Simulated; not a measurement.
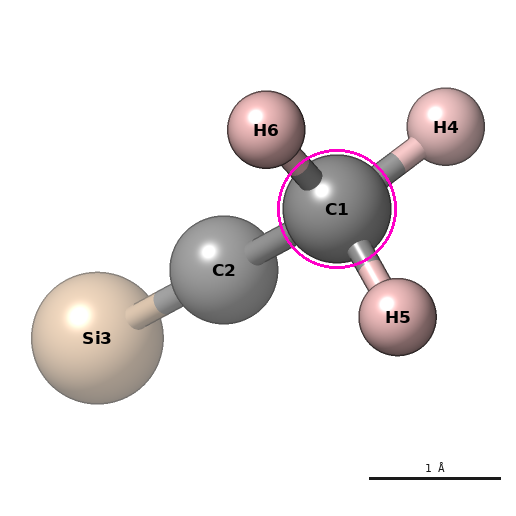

Orthographic view. Depth is shown by fading: the farther an atom, the more it takes the colour of the background. The species has charge −1 and is a spin singlet. The geometry was computed by an optimisation with PBE0-D4/def2-TZVPD. No frequency run is at hand to confirm it as a minimum.

**Name the neighbours of the circled atom.**

The circled atom is C1; it is bonded to C2, H4, H5, H6.

**Which atom is farthest from the viewer?**

Si3, 1.9 Å behind the mean position.

**Of C1 and C2, which is nearer the viewer?**

C1; the bond to C2 points away from the viewer, so it looks shorter than its 1.47 Å.

The PBE0-D4/def2-TZVPD run behind this (6 atoms in its input) took 7.5 s of wall time on 2 threads of AMD EPYC 9R14. The host was shared, so the time is rough. The program was a development build.
